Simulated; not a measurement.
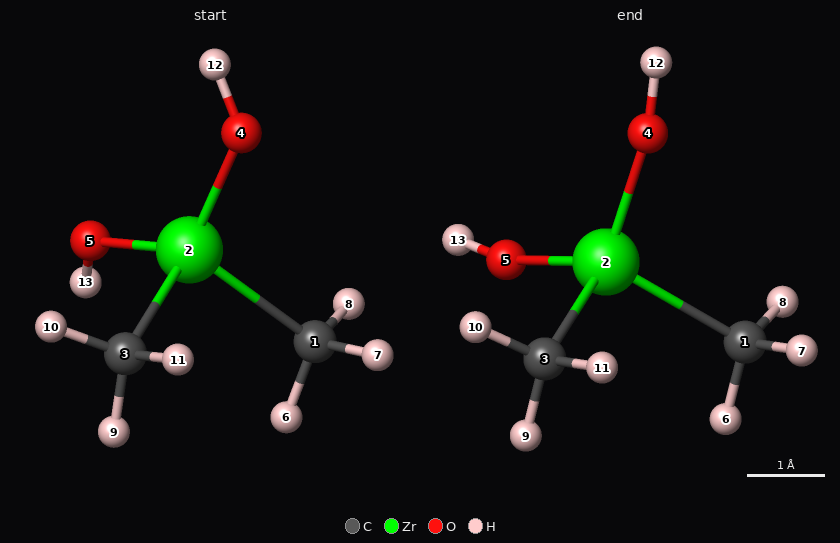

The structure of C2H8O2Zr before (left) and after (right) a relaxation, at one scale.

Style: ball-and-stick. Shown from a free direction.

The start comes from GFN2-xTB.

Computed with an electronic-structure code, RKS PBE0-D4/def2-TZVP. (force threshold 0.005 eV/Å; at most 150 steps)

Question: Summarise the run.

Answer: The atom that moves furthest after the best rigid fit is H13 (0.83 Å). By element the largest moves are H 0.83 Å, O 0.29 Å, Zr 0.18 Å, C 0.17 Å. Some distances before and after: Zr2–O4 1.894 → 1.920 Å, O4–H12 0.964 → 0.952 Å, C1–Zr2 2.241 → 2.230 Å, C1–H6 1.105 → 1.097 Å. Among the angles between lasting bonds that change: Zr2–O5–H13 127.4° → 164.9°, Zr2–O4–H12 131.4° → 164.9°, C1–Zr2–O5 103.4° → 108.1°. The energy falls by 6.42 kcal/mol in 11 accepted moves (13 points after the start). Largest force component: 1.7 eV/Å at the start, 0.00079 eV/Å at the end. The line search rejected the trial steps at points 4, 9 of the run, counted from 0. Cost: 58 s on 4 threads of Arm Neoverse V2 (shared host).
